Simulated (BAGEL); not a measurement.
# One shape, several levels: doublet CH7AlOSi+

We compute a comparison of 3 runs (ROHF/6-31G*, UHF/6-31G*, ROHF/cc-pVDZ) of doublet CH7AlOSi+. 

The results are computed with BAGEL 1.2.2.

1 further run of the same task is left out (it didn't finish).

### Step 1. The system as given

CH7AlOSi+ has 11 atoms, charge +1, and is taken as a doublet. SMILES of the parent species: `[CH3][AlH][O][SiH3]`. The shape is that of a PBE0-D4/def2-TZVP optimisation. This is one conformer, not always the lowest. That shape belongs to the parent species and isn't relaxed for this state.

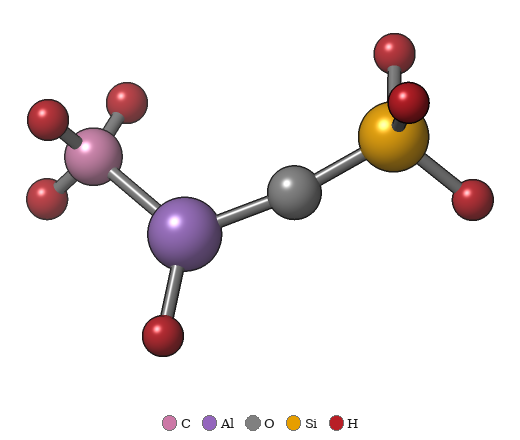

The structure, seen from a chosen angle (carbon pink, aluminium purple, oxygen grey, silicon amber, hydrogen red).

### Step 2. A single-point energy at ROHF/6-31G(d) (density fitting with cc-pvqz-jkfit, spherical functions) (run 1)

input.json

```json
{ "bagel" : [

{
  "title" : "molecule",
  "basis" : "6-31gs.json",
  "df_basis" : "cc-pvqz-jkfit",
  "angstrom" : "true",
  "geometry" : [
    { "atom" : "C", "xyz" : [      -1.516100,       1.536800,      -0.427400 ] },
    { "atom" : "Al", "xyz" : [      -1.148200,      -0.171900,       0.419400 ] },
    { "atom" : "O", "xyz" : [       0.407500,      -0.823300,       0.350400 ] },
    { "atom" : "Si", "xyz" : [       1.960700,      -1.220800,       0.113400 ] },
    { "atom" : "H", "xyz" : [      -0.796600,       1.774200,      -1.214900 ] },
    { "atom" : "H", "xyz" : [      -1.467000,       2.345400,       0.310900 ] },
    { "atom" : "H", "xyz" : [      -2.521600,       1.566500,      -0.857000 ] },
    { "atom" : "H", "xyz" : [      -2.226500,      -1.018100,       1.209700 ] },
    { "atom" : "H", "xyz" : [       2.731500,      -1.046600,       1.374000 ] },
    { "atom" : "H", "xyz" : [       2.573500,      -0.359900,      -0.936300 ] },
    { "atom" : "H", "xyz" : [       2.068100,      -2.639400,      -0.321500 ] }
  ]
},

{ "title" : "rohf", "charge" : 1, "nopen" : 1 },

{ "title" : "print", "file" : "orbitals.molden", "orbitals" : "true" }

]}
```

The basis set 6-31G* is read from a file made from the Basis Set Exchange's data (not shown).

Launch:

```console
$ BAGEL_NUM_THREADS=1 BAGEL input.json > input.out
```

Output:

```text
* using 1 threads per process

  ===============================================================
  ===============================================================

  *** Geometry ***

  { "atom" : "C", "xyz" : [     -2.865014,      2.904131,     -0.807669 ] },
  { "atom" : "Al", "xyz" : [     -2.169784,     -0.324844,      0.792551 ] },
  { "atom" : "O", "xyz" : [      0.770063,     -1.555812,      0.662160 ] },
[... 7 lines of this table left out ...]
  { "atom" : "H", "xyz" : [      3.908143,     -4.987743,     -0.607547 ] },

  Number of auxiliary basis functions:      865

  Since a DF basis is specified, we compute 2- and 3-index integrals:
    o Being stored without compression. Storage requirement is 0.042 GB

  Number of basis functions:       78
  Number of electrons      :       48

    * METHOD: MOLECULE                             1.28

  *** Open-shell HF ***

  === Nuclear Repulsion ===
   201.2563603275

      * DIIS with orbital gradients will be used.

  === ROHF iteration (6-31gs.json) ===
      0       -647.10105426          0.04269251           0.44
      1       -647.20773538          0.03641684           0.39
      2       -647.26096106          0.02804282           0.38
[... 18 lines of this table left out ...]
     21       -647.35501370          0.00000001           0.38
    * SCF iteration converged.

    * S^2 (ROHF) is 0.7500

    * Permanent dipole moment:
           (    2.810373,    -2.296997,     0.481492) a.u.

    * METHOD: ROHF                                 9.22

    * METHOD: PRINT                                0.04

  ===============================================================
```

Run time: 11 s. Hardware: 1 thread of AMD EPYC 7R43 (Zen 3), shared host; peak memory 0.17 GiB.

### Step 3. The energy at UHF/6-31G(d) (density fitting with cc-pvqz-jkfit, spherical functions) (run 2)

input.json, as its differences from that of step 2:

```diff
@@ -6,3 +6,3 @@
   "df_basis" : "cc-pvqz-jkfit",
-  "angstrom" : "true",
+  "angstrom" : true,
   "geometry" : [
@@ -22,5 +22,13 @@
 
-{ "title" : "rohf", "charge" : 1, "nopen" : 1 },
+{
+  "title" : "uhf",
+  "charge" : 1,
+  "nopen" : 1
+},
 
-{ "title" : "print", "file" : "orbitals.molden", "orbitals" : "true" }
+{
+  "title" : "print",
+  "file" : "orbitals.molden",
+  "orbitals" : true
+}
```

The basis set 6-31G* is read from a file made from the Basis Set Exchange's data (not shown).

Launch:

```console
$ BAGEL_NUM_THREADS=1 BAGEL input.json > input.out
```

Output:

```text
* using 1 threads per process

  ===============================================================
  ===============================================================

  *** Geometry ***

  { "atom" : "C", "xyz" : [     -2.865014,      2.904131,     -0.807669 ] },
  { "atom" : "Al", "xyz" : [     -2.169784,     -0.324844,      0.792551 ] },
  { "atom" : "O", "xyz" : [      0.770063,     -1.555812,      0.662160 ] },
[... 7 lines of this table left out ...]
  { "atom" : "H", "xyz" : [      3.908143,     -4.987743,     -0.607547 ] },

  Number of auxiliary basis functions:      865

  Since a DF basis is specified, we compute 2- and 3-index integrals:
    o Being stored without compression. Storage requirement is 0.042 GB

  Number of basis functions:       78
  Number of electrons      :       48

    * METHOD: MOLECULE                             1.57

  *** Open-shell HF ***

  === Nuclear Repulsion ===
   201.2563603275

      * DIIS with orbital gradients will be used.

  === UHF iteration (6-31gs.json) ===
      0       -647.10105426          0.04269251           0.46
      1       -647.21571055          0.03634270           0.46
      2       -647.27297956          0.02779612           0.50
[... 25 lines of this table left out ...]
     28       -647.36085723          0.00000001           0.39
    * SCF iteration converged.

    * S^2 (UHF) is 0.7922

    * Permanent dipole moment:
           (    2.845458,    -2.048949,     0.332467) a.u.

    * METHOD: UHF                                 12.97

    * METHOD: PRINT                                0.04

  ===============================================================
```

Run time: 15 s. Hardware: 1 thread of AMD EPYC 7R43 (Zen 3), shared host; peak memory 0.17 GiB.

### Step 4. A single-point energy at ROHF/cc-pVDZ (density fitting with cc-pvqz-jkfit) (run 3)

job.json

```json
{ "bagel" : [

{
  "title" : "molecule",
  "basis" : "cc-pvdz.json",
  "df_basis" : "cc-pvqz-jkfit",
  "angstrom" : true,
  "geometry" : [
    { "atom" : "C", "xyz" : [      -1.516100,       1.536800,      -0.427400 ] },
    { "atom" : "Al", "xyz" : [      -1.148200,      -0.171900,       0.419400 ] },
    { "atom" : "O", "xyz" : [       0.407500,      -0.823300,       0.350400 ] },
    { "atom" : "Si", "xyz" : [       1.960700,      -1.220800,       0.113400 ] },
    { "atom" : "H", "xyz" : [      -0.796600,       1.774200,      -1.214900 ] },
    { "atom" : "H", "xyz" : [      -1.467000,       2.345400,       0.310900 ] },
    { "atom" : "H", "xyz" : [      -2.521600,       1.566500,      -0.857000 ] },
    { "atom" : "H", "xyz" : [      -2.226500,      -1.018100,       1.209700 ] },
    { "atom" : "H", "xyz" : [       2.731500,      -1.046600,       1.374000 ] },
    { "atom" : "H", "xyz" : [       2.573500,      -0.359900,      -0.936300 ] },
    { "atom" : "H", "xyz" : [       2.068100,      -2.639400,      -0.321500 ] }
  ]
},

{
  "title" : "rohf",
  "charge" : 1,
  "nopen" : 1
},

{
  "title" : "print",
  "file" : "orbitals.molden",
  "orbitals" : true
}

]}
```

The basis set cc-pVDZ is read from a file made from the Basis Set Exchange's data (not shown).

Launch:

```console
$ BAGEL_NUM_THREADS=1 BAGEL job.json > job.out
```

Output:

```text
* using 1 threads per process

  ===============================================================
  ===============================================================

  *** Geometry ***

  { "atom" : "C", "xyz" : [     -2.865014,      2.904131,     -0.807669 ] },
  { "atom" : "Al", "xyz" : [     -2.169784,     -0.324844,      0.792551 ] },
  { "atom" : "O", "xyz" : [      0.770063,     -1.555812,      0.662160 ] },
[... 7 lines of this table left out ...]
  { "atom" : "H", "xyz" : [      3.908143,     -4.987743,     -0.607547 ] },

  Number of auxiliary basis functions:      865

  Since a DF basis is specified, we compute 2- and 3-index integrals:
    o Being stored without compression. Storage requirement is 0.068 GB

  Number of basis functions:       99
  Number of electrons      :       48

    * METHOD: MOLECULE                             1.35

  *** Open-shell HF ***

  === Nuclear Repulsion ===
   201.2563603275

      * DIIS with orbital gradients will be used.

  === ROHF iteration (cc-pvdz.json) ===
      0       -647.09712474          0.02902933           0.60
      1       -647.22161871          0.02652316           0.52
      2       -647.28401878          0.01831607           0.53
[... 19 lines of this table left out ...]
     22       -647.38602094          0.00000001           0.49
    * SCF iteration converged.

    * S^2 (ROHF) is 0.7500

    * Permanent dipole moment:
           (    2.809991,    -2.299117,     0.483699) a.u.

    * METHOD: ROHF                                12.48

    * METHOD: PRINT                                0.05

  ===============================================================
```

Wall time 15 s (1 thread of AMD EPYC 7R43 (Zen 3), shared host); peak memory 0.22 GiB.

### Step 5. All runs side by side

```csv
run,level,energy (Eh),⟨S²⟩,wall time
1,"ROHF/6-31G* (density fitting with cc-pvqz-jkfit, spherical functions)",-647.355014,0.750,11 s
2,"UHF/6-31G* (density fitting with cc-pvqz-jkfit, spherical functions)",-647.360857,0.792,15 s
3,ROHF/cc-pVDZ (density fitting with cc-pvqz-jkfit),-647.386021,0.750,15 s
```

### Step 6. Summary of results

| quantity | value |
| --- | --- |
| run 3: total energy | -647.38602 Eh |
| run 3: ⟨S²⟩ | 0.750 |

In words: Over the runs the total energy spans 0.844 eV. All runs together took 41 s, the longest 15 s.
